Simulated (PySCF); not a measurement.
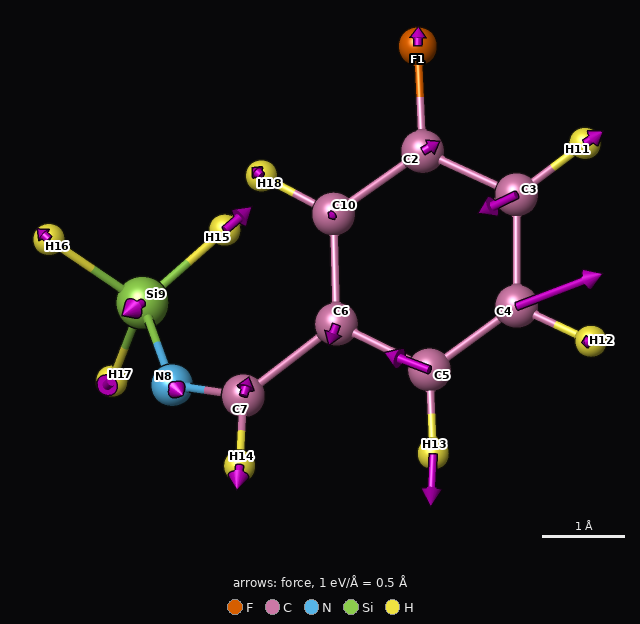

Starting geometry of C7H8FNSi with the computed forces as purple arrows. The picture is a ball-and-stick view, seen at a tilt.

The start comes from GFN2-xTB. Its atoms were then displaced at random by about 0.01 Å.

The calculation used PySCF 2.14.0, density-fitted response routines, PBE0-D3(BJ)/def2-SVP geometry optimisation, gas phase. 

### What follows when this structure is relaxed?

It isn't relaxed: the largest force vector, on C4, is 2.50 eV/Å. The final displacements have little in common with the starting forces (cosine between the two patterns 0.02). The largest move after the best rigid fit is that of H17, 0.82 Å. By element the largest moves are H 0.82 Å, C 0.28 Å, N 0.21 Å, F 0.16 Å, Si 0.15 Å. Near-neighbour distances that change, for instance: Si9–H15 1.450 → 1.500 Å, C4–C5 1.355 → 1.392 Å, Si9–H17 1.454 → 1.490 Å, C5–H13 1.058 → 1.093 Å. Among the angles between lasting bonds that change: N8–Si9–H17 101.8° → 108.8°, N8–Si9–H16 102.9° → 109.8°, N8–Si9–H15 119.4° → 113.0°. Among other motions, torsion angles change about N8–Si9 by about 30°. The energy falls by 20.3 kJ/mol in 16 geometry steps. Cost: 11 min on 1 thread of AMD EPYC, on a shared host.
